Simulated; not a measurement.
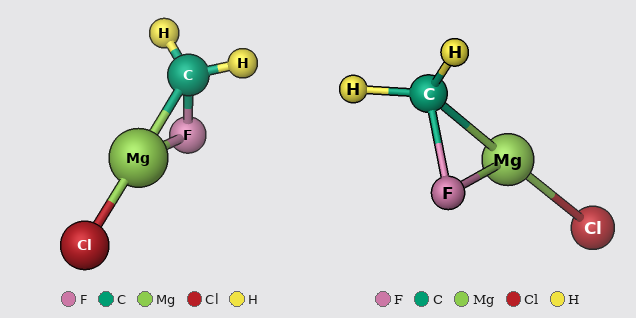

The same structure drawn twice, from different directions.

Computed geometry: PBE0-D4/def2-TZVP optimisation. No frequency run is at hand to confirm it as a minimum.

What is the molecular formula?

CH₂ClFMg, 6 atoms: 1 carbon, 2 hydrogen, 1 chlorine, 1 fluorine and 1 magnesium.

What is the point group of this geometry?

Cs.

How many bonds of each kind are drawn?

2 C–H, 1 C–F, 1 C–Mg, 1 Cl–Mg, 1 F–Mg. Sticks follow a distance rule.

How many atoms are distinct by symmetry?

5: 1 F, 1 C, 1 Mg, 1 Cl, 2 H.

More results for the same structure follow; atom numbers are the same in all pictures, views and colours differ.

### Electronic properties

No frequency run is at hand to confirm it as a minimum. Method: RKS PBE0-D4/def2-TZVPP.

Predict the main results.

- HOMO energy (Kohn–Sham orbital): −7.54 eV
- LUMO energy (Kohn–Sham orbital): −1.04 eV
- HOMO–LUMO gap: 6.49 eV

### Dipole moment

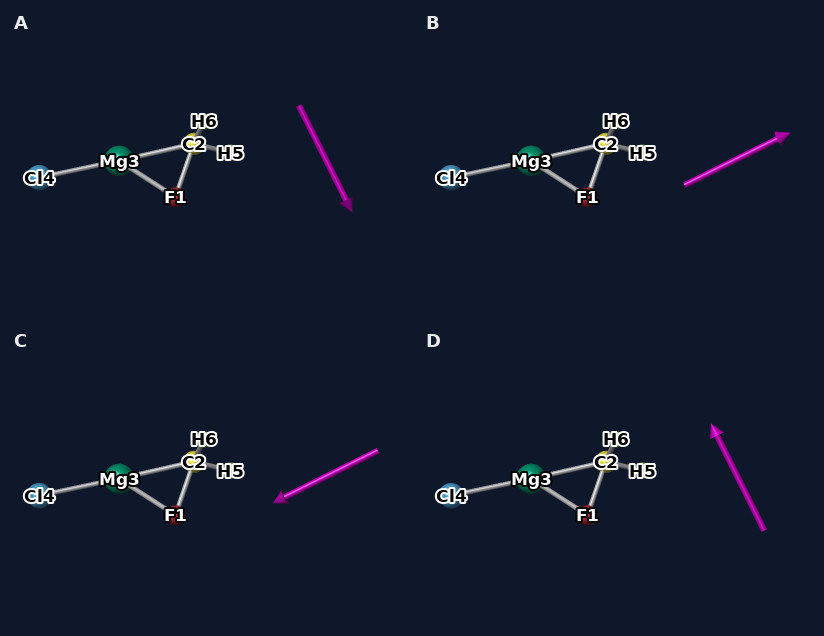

The same molecule four times, each with an arrow. No frequency run is at hand to confirm it as a minimum. Method: RKS PBE0-D4/def2-TZVP.

Which arrow points along the dipole moment, from the negative to the positive end?

B. The dipole moment is 2.87 D; it points from the side of Cl4 to the side of H5, H6 (the outermost atoms at the two ends).

### Charges

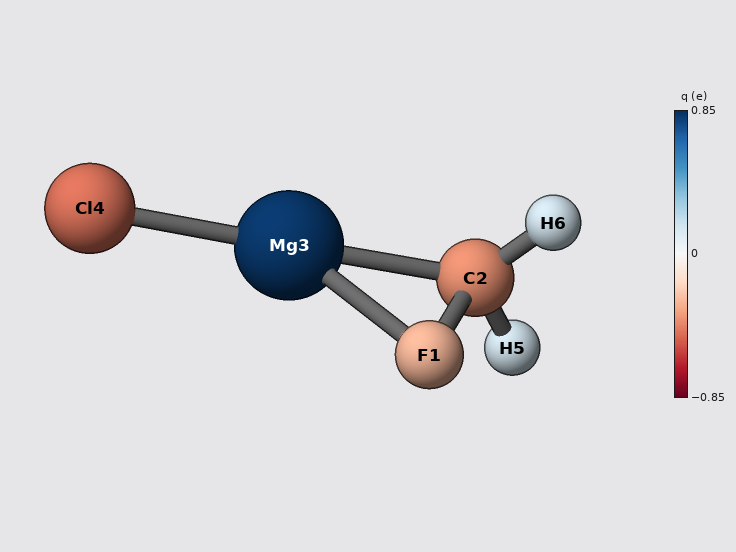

Atoms are coloured by their Mulliken charges. No frequency run is at hand to confirm it as a minimum. Method: RKS PBE0-D4/def2-TZVP.

Which atom carries the highest charge (most positive or least negative)?

Mg3 (0.81 e).

And the lowest?

Cl4 (−0.46 e).

List the Mulliken charges.

```tsv
atom	value (e)
F1	−0.27
C2	−0.38
Mg3	0.81
Cl4	−0.46
H5	0.15
H6	0.15
```

Mulliken values depend strongly on the basis set and can even reverse the polarity of a bond.

Wall times with 6 atoms in the input: PBE0-D4/def2-TZVPP, 2.4 s; PBE0-D4/def2-TZVP, 20 s. They ran on 2 threads of Arm Neoverse V2. Launch command: `dft run in.yaml --threads 2 --pin off --events-out ev --progress --plain --max-ram 4352MiB`. Each time covers all that its run computed. The hosts were shared, and the program was a development build.
